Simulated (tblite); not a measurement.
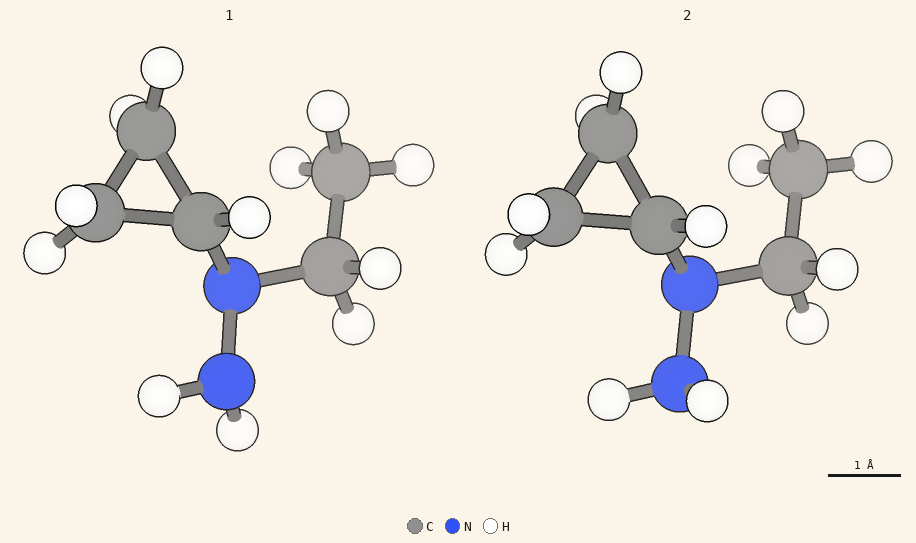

Two geometries of C$_{5}$H$_{12}$N$_{2}$, drawn at one scale. One is the start of a relaxation, the other its converged end. The picture is a ball-and-stick view, seen from a free direction.

All numbers below come from GFN2-xTB geometry optimisation, gas phase in tblite 0.8.0. 

Q: Which one is relaxed?

A: Structure 2 is the relaxed one. The atom that moves furthest after the best rigid fit is an H atom (1.37 Å). By element the largest moves are H 1.37 Å, N 0.30 Å, C 0.14 Å. Some distances before and after: C–N 1.489 → 1.436 Å, C–C 1.514 → 1.499 Å, N–N 1.437 → 1.423 Å, H–N 1.029 → 1.015 Å. Bond angles that change, for instance: N–N–C 106.1° → 112.6°, N–C–H 109.0° → 105.9°, H–N–H 104.8° → 107.9°. Groups turn about N–N by about 100°. The energy falls by 0.264 eV in 164 geometry steps.
